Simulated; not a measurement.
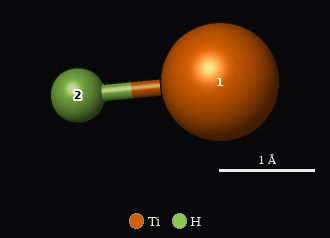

*The input geometry (ball-and-stick view, seen at a tilt; atoms are numbered from 1 in the order of the input). Sticks mark near contacts.*

Run report: TiH, geometry relaxation

TiH, multiplicity 4, computed with UKS PBE-D4/def2-SVPD.

The geometry comes from this level: GFN2-xTB. Figures and captions count atoms from 1; the log counts them from 0 in places.

Input:
```yaml
crystal:
  periodic: [false, false, false]
  atoms:
    - { symbol: Ti, position_ang: [0.0, 0.0, 0.0] }
    - { symbol: H, position_ang: [0.0, 0.0, 1.55199] }
magnetization:
  spin_polarized: true
  initial_magnetization: 3
basis:
  gaussian: { orbitals: def2-SVPD }
hamiltonian:
  xc: pbe
  dispersion: d4
relax:
  f_tol: 0.03
  max_steps: 200
```

Launch command:
```bash
dft run input.yaml --threads 2 --pin off --max-ram 5120MiB --backend cpu --events-out ev --progress --plain --runs-dir out
```

Output:
```
The last accepted step is kept in [file] (removed where the run ends without a failure and the disk answers)
Engine: dft, aarch64-unknown-linux-gnu
Functional definition: PBE
  parameter kappa = 0.804
  parameter beta = 0.06672455060314922
  exchange = pbe_x(kappa = kappa, mu = beta*pi^2/3)
  correlation = pbe_c(beta = beta)
440 factors; their error is unknown
mean field evaluation 1: about -23111.3618 eV, gradient 2.9e1 eV
mean field evaluation 2: about -23075.1310 eV, gradient 5.9e1 eV
mean field evaluation 4: about -23118.1875 eV, gradient 4.7e0 eV
mean field evaluation 8: about -23118.3471 eV, gradient 9.5e-2 eV
mean field evaluation 16: about -23118.3472 eV, gradient 1.3e-4 eV
mean field evaluation 32: about -23118.4693 eV, gradient 2.0e-5 eV
mean field evaluation 64: about -23118.3472 eV, gradient 5.6e-5 eV
mean field evaluation 96: about -23118.3658 eV, gradient 3.4e-6 eV
mean field evaluation 128: about -23118.4432 eV, gradient 6.4e-1 eV
mean field evaluation 160: about -23113.6978 eV, gradient 1.5e1 eV
mean field evaluation 192: about -23117.0165 eV, gradient 2.7e0 eV
mean field -23118.46934702 eV, -849.5880782416 hartree, gradient 8.6e-6 eV, S^2 3.757381; 16 other end points of the search recorded, 0 dependent functions left out
the calculation of the forces begins
reference -23118.46939241 eV, -849.5880799098 hartree; 13, 10 occupied and 29, 32 virtual orbitals, 440 factors
relax step   1: F+E_penalty+E_count = -23118.48911391 eV  Δ(F+E_penalty+E_count) = +0.000e0 eV  max|allowed force component| = 2.509e0 eV/Å  Δτ_max = 0.0000 Å  (572 SCF iters, accepted)
these checks for a lower state are left out or cut short: starts, cluster_reference, orbital_swaps, neighbouring_geometries, increment
440 factors; their error is unknown
mean field evaluation 224: about -23118.6691 eV, gradient 7.1e-6 eV
mean field -23118.66912794 eV, -849.5954200550 hartree, gradient 7.1e-6 eV, S^2 3.759211; 0 other end points of the search recorded, 0 dependent functions left out
the calculation of the forces begins
reference -23118.66917434 eV, -849.5954217601 hartree; 13, 10 occupied and 29, 32 virtual orbitals, 440 factors
relax step   2: F+E_penalty+E_count = -23118.68963539 eV  Δ(F+E_penalty+E_count) = -2.005e-1 eV  max|allowed force component| = 5.999e-1 eV/Å  Δτ_max = 0.0683 Å  (40 SCF iters, accepted)
these checks for a lower state are left out or cut short: starts, cluster_reference, orbital_swaps, neighbouring_geometries, increment
440 factors; their error is unknown
mean field -23118.68616650 eV, -849.5960462106 hartree, gradient 3.2e-6 eV, S^2 3.760186; 0 other end points of the search recorded, 0 dependent functions left out
the calculation of the forces begins
reference -23118.68621316 eV, -849.5960479255 hartree; 13, 10 occupied and 29, 32 virtual orbitals, 440 factors
relax step   3: F+E_penalty+E_count = -23118.70841547 eV  Δ(F+E_penalty+E_count) = -1.878e-2 eV  max|allowed force component| = 3.723e-2 eV/Å  Δτ_max = 0.0307 Å  (42 SCF iters, accepted)
these checks for a lower state are left out or cut short: starts, cluster_reference, orbital_swaps, neighbouring_geometries, increment
440 factors; their error is unknown
mean field -23118.68605941 eV, -849.5960422752 hartree, gradient 6.5e-6 eV, S^2 3.760263; 0 other end points of the search recorded, 0 dependent functions left out
the calculation of the forces begins
reference -23118.68610609 eV, -849.5960439905 hartree; 13, 10 occupied and 29, 32 virtual orbitals, 440 factors
relax step   4: F+E_penalty+E_count = -23118.70850301 eV  Δ(F+E_penalty+E_count) = -8.754e-5 eV  max|allowed force component| = 9.088e-4 eV/Å  Δτ_max = 0.0023 Å  (32 SCF iters, accepted)
440 factors; their error is unknown
mean field evaluation 256: about -23118.2183 eV, gradient 6.7e0 eV
mean field evaluation 288: about -23118.2293 eV, gradient 2.2e-6 eV
mean field evaluation 320: about -23118.3561 eV, gradient 5.2e0 eV
mean field evaluation 352: about -23118.2277 eV, gradient 1.2e-1 eV
mean field evaluation 384: about -23118.2965 eV, gradient 5.8e-1 eV
mean field evaluation 416: about -23118.6658 eV, gradient 6.7e-1 eV
mean field evaluation 448: about -23118.3506 eV, gradient 1.3e0 eV
```

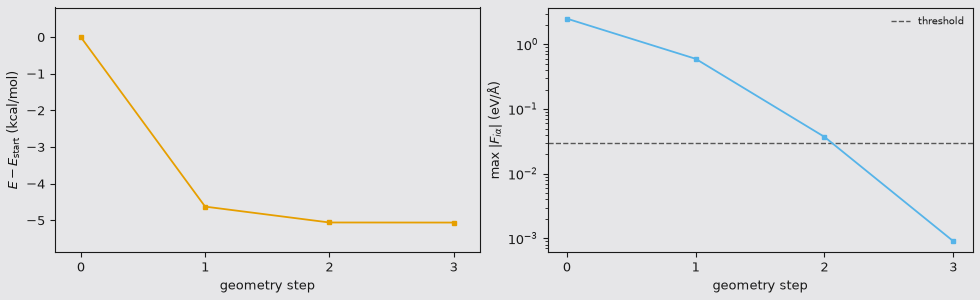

*Progress of the relaxation, step by step (the first geometry is step 0 here and step 1 in the log).*

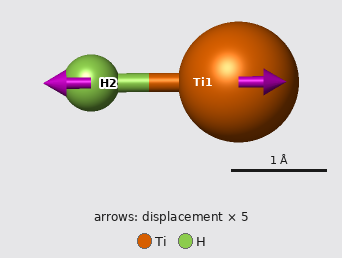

*The starting structure with the displacements as pink arrows, magnified 5 times (ball-and-stick view, seen at a tilt). The two geometries are laid on each other by the best rigid fit.*

Over 3 geometry steps the energy falls by 5.06 kcal/mol. Largest force component: 2.5 eV/Å at the start, 0.00091 eV/Å at the end. The largest moves after the best rigid fit, 0.10 Å, are those of Ti1 and H2. By element the largest moves are Ti 0.10 Å, H 0.10 Å. Distances before and after: Ti1–H2 1.552 → 1.755 Å. (Atoms are counted from 1 in the order of the input.)

```
mean field -23118.68605941 eV, -849.5960422752 hartree, gradient 6.5e-6 eV, S^2 3.760263; 16 other end points of the search recorded, 0 dependent functions left out
the calculation of the forces begins
reference -23118.68610609 eV, -849.5960439905 hartree; 13, 10 occupied and 29, 32 virtual orbitals, 440 factors
Total energy: -23118.70854969 eV, -849.5968687776 hartree
Atom 0 at     0.000000     0.000000    -0.101262 Å, force    -0.000000     0.000000    -0.000909 eV/Å
Atom 1 at    -0.000000    -0.000000     1.653252 Å, force    -0.000000    -0.000000     0.000909 eV/Å
Dipole moment:     0.000000     0.000000    -0.507307 e Å
```

Trajectory as extended XYZ (Å, eV, eV/Å), 4 frames, from step=1 to step=4:
```
2
Properties=species:S:1:pos:R:3:forces:R:3 step=1 energy=-23118.48911
Ti    0.0000    0.0000    0.0000    0.0000   0.0000  -2.5090
H     0.0000    0.0000    1.5520    0.0000   0.0000   2.5090
2
Properties=species:S:1:pos:R:3:forces:R:3 step=2 energy=-23118.68963
Ti    0.0000    0.0000   -0.0683    0.0000   0.0000  -0.5999
H     0.0000    0.0000    1.6202    0.0000   0.0000   0.5999
2
Properties=species:S:1:pos:R:3:forces:R:3 step=3 energy=-23118.70842
Ti    0.0000    0.0000   -0.0990    0.0000   0.0000  -0.0372
H     0.0000    0.0000    1.6509    0.0000   0.0000   0.0372
2
Properties=species:S:1:pos:R:3:forces:R:3 step=4 energy=-23118.70850
Ti    0.0000    0.0000   -0.1013    0.0000   0.0000  -0.0009
H     0.0000    0.0000    1.6533    0.0000   0.0000   0.0009
```

Key numbers:

```json
{"quantity": "outcome", "value": "converged"}
{"quantity": "total energy", "value": "−23118.7085 eV"}
{"quantity": "mean-field energy", "value": "−23118.6861 eV"}
{"quantity": "⟨S²⟩", "value": "3.760"}
{"quantity": "SCF solution under orbital rotations", "value": "stable"}
{"quantity": "largest force (length of the vector) at the end", "value": "0.001 eV/Å"}
{"quantity": "hardware", "value": "2 threads of Arm Neoverse V1, 112 GiB of memory available, shared host"}
{"quantity": "wall time", "value": "18 s (CPU time 34 s)"}
{"quantity": "peak memory", "value": "0.11 GiB"}
```
